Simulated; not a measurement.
## BSiH6ClO2: nudged elastic band (part 1 of 2)

- system: BSiH6ClO2
- method: RKS PBE-D4/def2-SVP

It belongs to a series of runs on one base structure; here: band between the two ends. Figures and captions count atoms from 1; the log counts them from 0 in places.

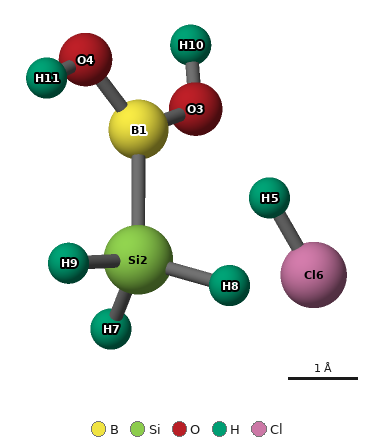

The input geometry (ball-and-stick view, seen at a tilt; atoms are numbered from 1 in the order of the input).

## Summary

```json
{"quantity": "outcome", "value": "converged"}
{"quantity": "highest image above the start", "value": "1.040 eV"}
{"quantity": "highest image above the end", "value": "1.945 eV"}
{"quantity": "hardware", "value": "2 threads of AMD EPYC (Zen 4), 64 GiB of memory available, shared host"}
{"quantity": "wall time", "value": "3.3 min (CPU time 6.3 min)"}
{"quantity": "peak memory", "value": "0.17 GiB"}
```

## Notes

Whether the highest image is a saddle point, and of what order, was not checked.

## Input file
```yaml
crystal:
  periodic: [false, false, false]
  atoms:
    - { symbol: B, position_ang: [-0.848867, -0.155654, -0.177783] }
    - { symbol: Si, position_ang: [1.01469, -0.974527, 0.030277] }
    - { symbol: O, position_ang: [-1.000259, 1.20842, -0.026222] }
    - { symbol: O, position_ang: [-1.98345, -0.869082, -0.459514] }
    - { symbol: H, position_ang: [0.4538, 2.181451, 0.399717] }
    - { symbol: Cl, position_ang: [1.666006, 2.602588, 0.701479] }
    - { symbol: H, position_ang: [1.989546, -0.419838, -0.970487] }
    - { symbol: H, position_ang: [1.560056, -0.78441, 1.418186] }
    - { symbol: H, position_ang: [0.893094, -2.46265, -0.21737] }
    - { symbol: H, position_ang: [-1.928943, 1.496445, -0.1416] }
    - { symbol: H, position_ang: [-1.815674, -1.822942, -0.556683] }
basis:
  gaussian: { orbitals: def2-SVP }
hamiltonian:
  xc: pbe
  dispersion: d4
neb:
  order_check: false
  images: 7
  f_tol: 0.03
  max_iterations: 60
  final_atoms:
    - { symbol: B, position_ang: [-1.47020272, 0.84160456, -0.13689255] }
    - { symbol: Si, position_ang: [1.91754399, -0.74467738, 0.22891944] }
    - { symbol: O, position_ang: [-0.60729215, 0.72145809, -1.18367346] }
    - { symbol: O, position_ang: [-2.46119624, -0.07591495, 0.06493189] }
    - { symbol: H, position_ang: [1.27401571, 0.18139103, 1.21915208] }
    - { symbol: Cl, position_ang: [-1.25762017, 2.23483014, 0.95829465] }
    - { symbol: H, position_ang: [2.45763182, 0.03016587, -0.93706241] }
    - { symbol: H, position_ang: [3.04509809, -1.48395707, 0.89718451] }
    - { symbol: H, position_ang: [0.91195363, -1.75505722, -0.25331271] }
    - { symbol: H, position_ang: [-0.81054682, -0.07638107, -1.70800714] }
    - { symbol: H, position_ang: [-2.99938615, 0.12633902, 0.85046569] }
  initial_path:
    images:
      - { positions_ang: [[-0.848867, -0.155654, -0.177783], [1.01469, -0.974527, 0.030277], [-1.000259, 1.20842, -0.026222], [-1.98345, -0.869082, -0.459514], [0.4538, 2.181451, 0.399717], [1.666006, 2.602588, 0.701479], [1.989546, -0.419838, -0.970487], [1.560056, -0.78441, 1.418186], [0.893094, -2.46265, -0.21737], [-1.928943, 1.496445, -0.1416], [-1.815674, -1.822942, -0.556683]] }
      - { positions_ang: [[-0.79864806, -0.01785171, -0.12724988], [1.08413936, -0.92975528, -0.01191993], [-0.879581, 1.10958577, -0.33633152], [-1.92054235, -0.7305344, -0.23376475], [0.4370993, 1.77980382, 0.49032227], [1.16064338, 2.46102475, 0.88146739], [2.04427119, -0.33045012, -0.97715742], [1.66206882, -0.93895349, 1.31605166], [0.82459597, -2.31096382, -0.38344056], [-1.77704597, 1.36559707, -0.54578783], [-1.83700164, -1.45770159, -0.07218942]] }
      - { positions_ang: [[-0.74842912, 0.11995057, -0.07671677], [1.15358872, -0.88498356, -0.05411686], [-0.758903, 1.01075154, -0.64644105], [-1.8576347, -0.5919868, -0.00801549], [0.42039861, 1.37815665, 0.58092754], [0.65528076, 2.3194615, 1.06145578], [2.09899637, -0.24106223, -0.98382783], [1.76408165, -1.09349699, 1.21391731], [0.75609794, -2.15927763, -0.54951112], [-1.62514894, 1.23474914, -0.94997566], [-1.85832929, -1.09246118, 0.41230415]] }
      - { positions_ang: [[-0.69821018, 0.25775286, -0.02618365], [1.22303807, -0.84021184, -0.0963138], [-0.638225, 0.91191731, -0.95655057], [-1.79472705, -0.4534392, 0.21773376], [0.40369791, 0.97650947, 0.6715328], [0.14991813, 2.17789825, 1.24144416], [2.15372156, -0.15167435, -0.99049825], [1.86609447, -1.24804048, 1.11178297], [0.68759991, -2.00759145, -0.71558168], [-1.47325191, 1.10390121, -1.35416348], [-1.87965693, -0.72722077, 0.89679773]] }
      - { positions_ang: [[-0.64799124, 0.39555514, 0.02434947], [1.29248743, -0.79544012, -0.13851073], [-0.51754699, 0.81308308, -1.2666601], [-1.7318194, -0.3148916, 0.44348301], [0.38699721, 0.57486229, 0.76213807], [-0.35544449, 2.036335, 1.42143255], [2.20844675, -0.06228647, -0.99716866], [1.9681073, -1.40258397, 1.00964863], [0.61910188, -1.85590526, -0.88165223], [-1.32135487, 0.97305328, -1.75835131], [-1.90098458, -0.36198037, 1.38129131]] }
      - { positions_ang: [[-0.85354411, 0.5070675, -0.01596104], [1.44875157, -0.78274944, -0.04665319], [-0.53998328, 0.79017683, -1.24591344], [-1.91416361, -0.25514744, 0.34884523], [0.60875184, 0.47649447, 0.87639157], [-0.58098841, 2.08595878, 1.30564808], [2.27074302, -0.03917338, -0.9821421], [2.237355, -1.42292725, 0.9815326], [0.69231482, -1.83069325, -0.72456735], [-1.19365286, 0.71069469, -1.74576527], [-2.17558497, -0.23990052, 1.2485849]] }
      - { positions_ang: [[-1.05909698, 0.61857985, -0.05627154], [1.60501571, -0.77005875, 0.04520436], [-0.56241957, 0.76727058, -1.22516678], [-2.09650782, -0.19540328, 0.25420745], [0.83050646, 0.37812666, 0.99064508], [-0.80653233, 2.13558257, 1.1898636], [2.33303929, -0.0160603, -0.96711554], [2.50660269, -1.44327052, 0.95341657], [0.76552776, -1.80548124, -0.56748247], [-1.06595085, 0.4483361, -1.73317922], [-2.45018536, -0.11782067, 1.1158785]] }
      - { positions_ang: [[-1.26464985, 0.73009221, -0.09658204], [1.76127985, -0.75736807, 0.1370619], [-0.58485586, 0.74436434, -1.20442012], [-2.27885203, -0.13565911, 0.15956967], [1.05226109, 0.27975884, 1.10489858], [-1.03207625, 2.18520635, 1.07407912], [2.39533555, 0.00705279, -0.95208897], [2.77585039, -1.4636138, 0.92530054], [0.83874069, -1.78026923, -0.41039759], [-0.93824884, 0.18597751, -1.72059318], [-2.72478575, 0.00425917, 0.98317209]] }
      - { positions_ang: [[-1.47020272, 0.84160456, -0.13689255], [1.91754399, -0.74467738, 0.22891944], [-0.60729215, 0.72145809, -1.18367346], [-2.46119624, -0.07591495, 0.06493189], [1.27401571, 0.18139103, 1.21915208], [-1.25762017, 2.23483014, 0.95829465], [2.45763182, 0.03016587, -0.93706241], [3.04509809, -1.48395707, 0.89718451], [0.91195363, -1.75505722, -0.25331271], [-0.81054682, -0.07638107, -1.70800714], [-2.99938615, 0.12633902, 0.85046569]] }
```

Launched with:
```bash
dft run input.yaml --threads 2 --pin off --max-ram 3072MiB --backend cpu --events-out ev --progress --plain --runs-dir out
```

## Log
```
Engine: dft, x86_64-unknown-linux-gnu
Functional definition: PBE
  parameter kappa = 0.804
  parameter beta = 0.06672455060314922
  exchange = pbe_x(kappa = kappa, mu = beta*pi^2/3)
  correlation = pbe_c(beta = beta)
1179 factors; their error is unknown
mean field evaluation 1: about -25238.9085 eV, gradient 6.4e1 eV
mean field evaluation 2: about -25219.2437 eV, gradient 1.2e2 eV
mean field evaluation 4: about -25246.1622 eV, gradient 3.9e0 eV
mean field evaluation 8: about -25246.1964 eV, gradient 1.3e-1 eV
mean field evaluation 16: about -25246.1337 eV, gradient 9.1e-5 eV
mean field -25246.13370438 eV, -927.7783011920 hartree, gradient 3.7e-5 eV, S^2 0.000000; 0 other end points of the search recorded, 0 dependent functions left out
the calculation of the forces begins
reference -25246.13374034 eV, -927.7783025134 hartree; 29, 29 occupied and 79, 79 virtual orbitals, 1179 factors
1179 factors; their error is unknown
mean field evaluation 32: about -25247.0481 eV, gradient 1.1e-3 eV
mean field -25247.04807841 eV, -927.8119038179 hartree, gradient 3.4e-5 eV, S^2 0.000000; 0 other end points of the search recorded, 0 dependent functions left out
[... from here on the field's lines of each further geometry are left out, up to the last ...]
NEB iter   1: max|band force component| = 4.306e1 eV/Å  barrier→ = 12.4267 eV  barrier← = 13.3317 eV  Δτ_max = 0.2000 Å  (241 SCF iters)
NEB iter   2: max|band force component| = 1.345e1 eV/Å  barrier→ = 4.0494 eV  barrier← = 4.9544 eV  Δτ_max = 0.2000 Å  (226 SCF iters)
NEB iter   3: max|band force component| = 6.150e0 eV/Å  barrier→ = 1.3186 eV  barrier← = 2.2236 eV  Δτ_max = 0.2000 Å  (239 SCF iters)
NEB iter   4: max|band force component| = 2.968e0 eV/Å  barrier→ = 1.1937 eV  barrier← = 2.0987 eV  Δτ_max = 0.1980 Å  (224 SCF iters)
NEB iter   5: max|band force component| = 2.228e0 eV/Å  barrier→ = 1.0753 eV  barrier← = 1.9802 eV  Δτ_max = 0.2000 Å  (218 SCF iters)
NEB iter   6: max|band force component| = 7.211e-1 eV/Å  barrier→ = 0.9029 eV  barrier← = 1.8079 eV  Δτ_max = 0.2000 Å  (212 SCF iters)
NEB iter   7: max|band force component| = 8.689e-1 eV/Å  barrier→ = 0.7839 eV  barrier← = 1.6889 eV  Δτ_max = 0.1003 Å  (204 SCF iters)
NEB iter   8: max|band force component| = 6.300e-1 eV/Å  barrier→ = 0.6701 eV  barrier← = 1.5751 eV  Δτ_max = 0.1002 Å  (198 SCF iters)
NEB iter   9: max|band force component| = 4.001e-1 eV/Å  barrier→ = 0.5910 eV  barrier← = 1.4960 eV  CI = image 4  Δτ_max = 0.1003 Å  (199 SCF iters)
NEB iter  10: max|band force component| = 4.566e-1 eV/Å  barrier→ = 0.6358 eV  barrier← = 1.5408 eV  CI = image 4  Δτ_max = 0.2000 Å  (201 SCF iters)
NEB iter  11: max|band force component| = 5.871e-1 eV/Å  barrier→ = 0.7873 eV  barrier← = 1.6923 eV  CI = image 4  Δτ_max = 0.1990 Å  (202 SCF iters)
NEB iter  12: max|band force component| = 4.397e-1 eV/Å  barrier→ = 0.9669 eV  barrier← = 1.8719 eV  CI = image 4  Δτ_max = 0.2000 Å  (207 SCF iters)
NEB iter  13: max|band force component| = 1.116e0 eV/Å  barrier→ = 1.1519 eV  barrier← = 2.0569 eV  CI = image 4  Δτ_max = 0.1001 Å  (212 SCF iters)
NEB iter  14: max|band force component| = 3.571e-1 eV/Å  barrier→ = 1.0568 eV  barrier← = 1.9618 eV  CI = image 4  Δτ_max = 0.1461 Å  (200 SCF iters)
NEB iter  15: max|band force component| = 2.430e-1 eV/Å  barrier→ = 1.0502 eV  barrier← = 1.9552 eV  CI = image 4  Δτ_max = 0.2000 Å  (201 SCF iters)
NEB iter  16: max|band force component| = 6.291e-1 eV/Å  barrier→ = 1.0460 eV  barrier← = 1.9510 eV  CI = image 4  Δτ_max = 0.1001 Å  (194 SCF iters)
NEB iter  17: max|band force component| = 1.374e-1 eV/Å  barrier→ = 1.0428 eV  barrier← = 1.9478 eV  CI = image 4  Δτ_max = 0.1166 Å  (195 SCF iters)
NEB iter  18: max|band force component| = 6.930e-2 eV/Å  barrier→ = 1.0413 eV  barrier← = 1.9463 eV  CI = image 4  Δτ_max = 0.0971 Å  (198 SCF iters)
NEB iter  19: max|band force component| = 8.142e-2 eV/Å  barrier→ = 1.0404 eV  barrier← = 1.9454 eV  CI = image 4  Δτ_max = 0.0485 Å  (187 SCF iters)
NEB iter  20: max|band force component| = 7.433e-2 eV/Å  barrier→ = 1.0401 eV  barrier← = 1.9451 eV  CI = image 4  Δτ_max = 0.0485 Å  (190 SCF iters)
NEB iter  21: max|band force component| = 8.826e-2 eV/Å  barrier→ = 1.0400 eV  barrier← = 1.9450 eV  CI = image 4  Δτ_max = 0.0242 Å  (178 SCF iters)
NEB iter  22: max|band force component| = 5.948e-2 eV/Å  barrier→ = 1.0399 eV  barrier← = 1.9449 eV  CI = image 4  Δτ_max = 0.0242 Å  (171 SCF iters)
NEB iter  23: max|band force component| = 4.238e-2 eV/Å  barrier→ = 1.0399 eV  barrier← = 1.9449 eV  CI = image 4  Δτ_max = 0.0242 Å  (168 SCF iters)
the calculation of the forces begins
reference -25247.01507490 eV, -927.8106909612 hartree; 29, 29 occupied and 79, 79 virtual orbitals, 1179 factors
1179 factors; their error is unknown
mean field evaluation 1408: about -25245.0636 eV, gradient 1.0e-3 eV
mean field -25245.06360049 eV, -927.7389755995 hartree, gradient 1.1e-5 eV, S^2 0.000000; 1 other end points of the search recorded, 0 dependent functions left out
the calculation of the forces begins
reference -25245.06363423 eV, -927.7389768394 hartree; 29, 29 occupied and 79, 79 virtual orbitals, 1179 factors
NEB iter  24: max|band force component| = 2.116e-2 eV/Å  barrier→ = 1.0399 eV  barrier← = 1.9449 eV  CI = image 4  Δτ_max = 0.0000 Å  (366 SCF iters)
```
